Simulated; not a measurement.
**ClHOZn···HBr: density, localisation and related maps**

Input file:

```
crystal:
  periodic: [false, false, false]
  atoms:
    - { symbol: Zn, position_ang: [0.0, 0.0, 0.0] }
    - { symbol: Cl, position_ang: [0.0, 0.0, 2.59] }
    - { symbol: O, position_ang: [0.0, 0.0, -1.79] }
    - { symbol: H, position_ang: [0.2547, -0.9174, -2.1271] }
    - { symbol: Br, position_ang: [-2.5398, -0.4607, 0.8577] }
    - { symbol: H, position_ang: [-1.441, -0.2614, 2.1491] }
basis:
  gaussian: { orbitals: def2-SVP }
hamiltonian:
  xc: pbe0
  dispersion: d4
relax:
  f_tol: 0.15
  max_steps: 25
  restrain:
    - { distance: [0, 4], at: 3.62, k: 30.0 }
    - { distance: [5, 1], at: 2.57, k: 30.0 }
    - { distance: [0, 1], at: 2.24, k: 30.0 }
    - { distance: [5, 4], at: 1.55, k: 30.0 }
output:
  orbitals: {}
```

Command:

```sh
dft run input.yaml --threads 2 --pin off --max-ram 3072MiB --backend cpu --events-out ev --progress --plain --runs-dir out
```

The fields are those of the run's last geometry, not of the input's.

Not at a stationary point (largest force 1.5 eV/Å).

Computed with an electronic-structure code, RKS PBE0-D4/def2-SVP.

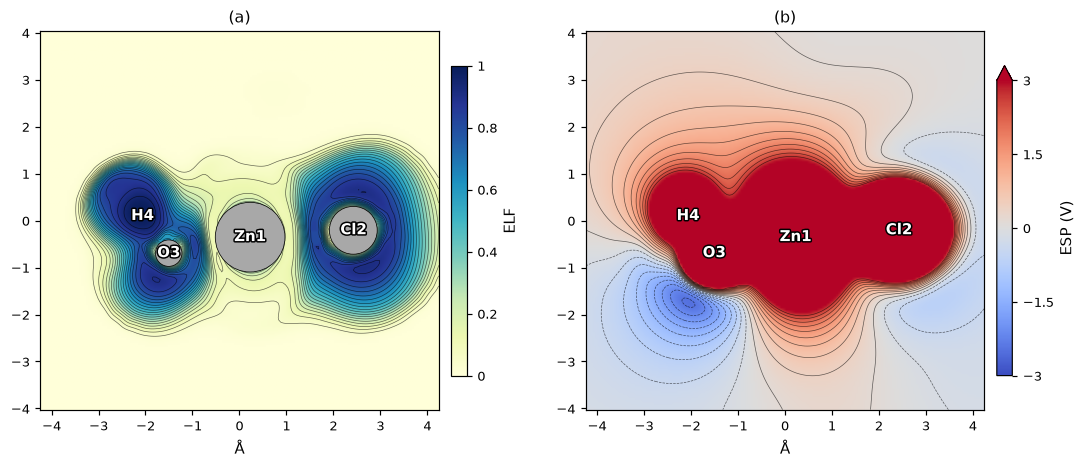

Figure 1. (a) ELF; (b) molecular electrostatic potential on the plane of atoms Zn1, O3 and H4. Grey discs cover the atomic cores in the ELF map.

Interpret the plot.

The plane passes through Zn, Cl, O and H nuclei. Zn–O (1.77 Å): the ELF peaks at about 0.85 in the valence shell of O, 0.6 Å from its nucleus, and is about 0.20 at the midpoint. Zn–Cl (2.21 Å): the ELF peaks at about 0.85 in the valence shell of Cl, 0.9 Å from its nucleus, and is about 0.45 at the midpoint. O–H (0.97 Å): the ELF climbs to about 1 towards the hydrogen, as it does in any bond to H; a covalent bond by its length. The ELF also peaks beside O3 and Cl2, away from the bonds: lone-pair regions. Outside the dense part of the complex the potential is most negative (−2.5 V) near O3.

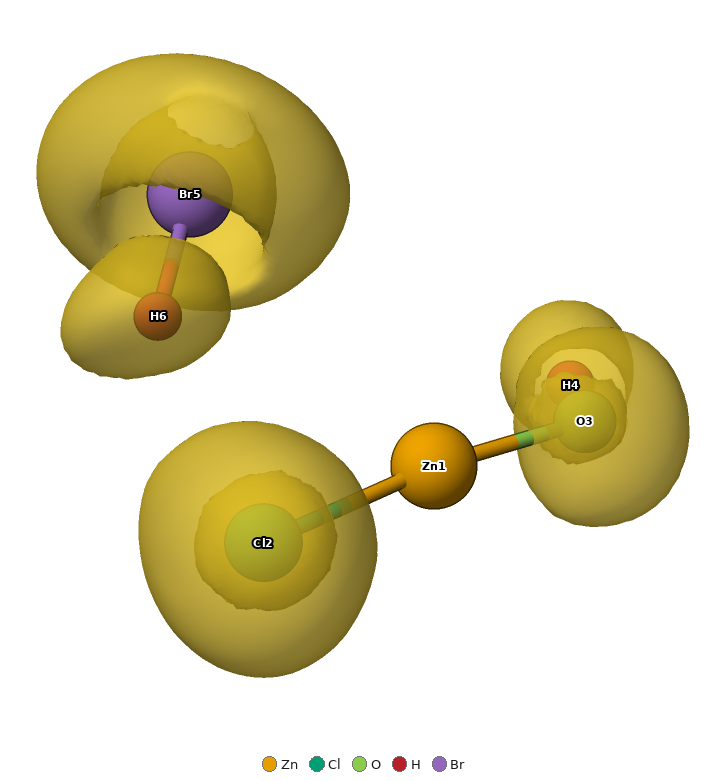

Figure 2. Isosurface of the ELF at 0.75 (yellow), seen at a tilt. Core shells and regions of very low density are left out.

Describe the localisation domains.

At this value the surface marks out one region around a hydrogen nucleus, one ring or bowl of non-bonding electrons around Br, one region wrapped around Cl (its valence shell) and one joined region spread over several atoms (H, O), in which their bonds and any lone pairs are merged. Profiles from the grid: Cl2···H6 (2.57 Å): the ELF dips to about 0.10 between them.

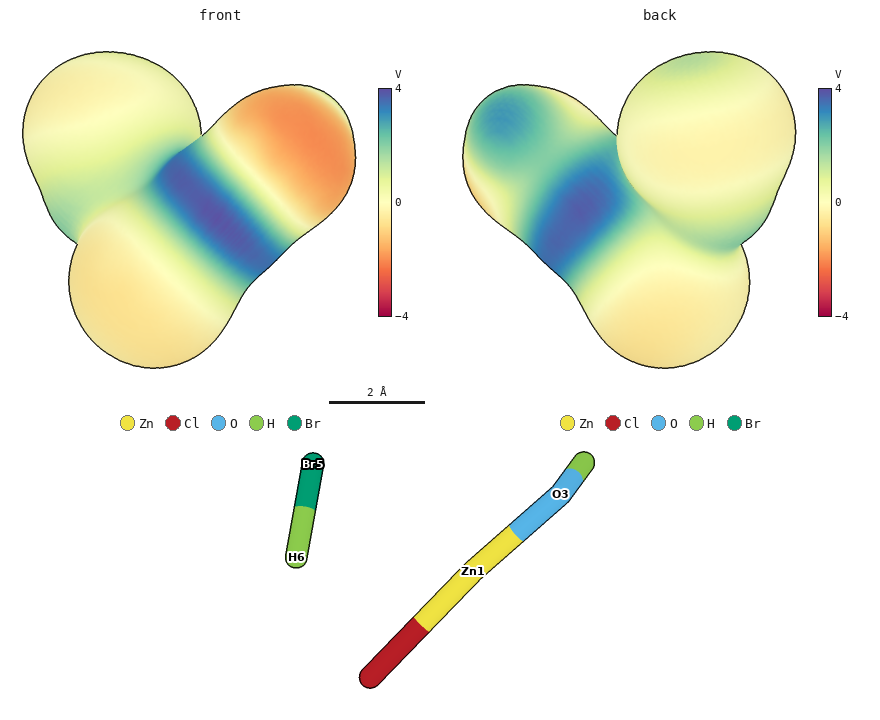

Figure 3. The electrostatic potential painted on the density surface at 0.004 e/bohr³, seen from the front and from behind; red is negative and blue positive. The bare structure is drawn below in the same view.

Which sites attract a positive test charge, and which a negative one?

A positive charge is drawn to the negative regions and a negative charge to the positive ones. The most negative region (about −2.0 V) lies over O3, the most positive (about +3.8 V) over Zn1. Br5 shows a σ-hole: about +1.4 V at the tip opposite its bond, against about −0.1 V on its flanks. O3 is a likely acceptor of a hydrogen bond.

Time and hardware: the PBE0-D4/def2-SVP relaxation behind this (6 atoms in its input) needed 37 s of wall time on 2 threads of Arm Neoverse V2, with a peak memory of 0.26 GiB. The host was shared, so the time is rough. The program was a development build.
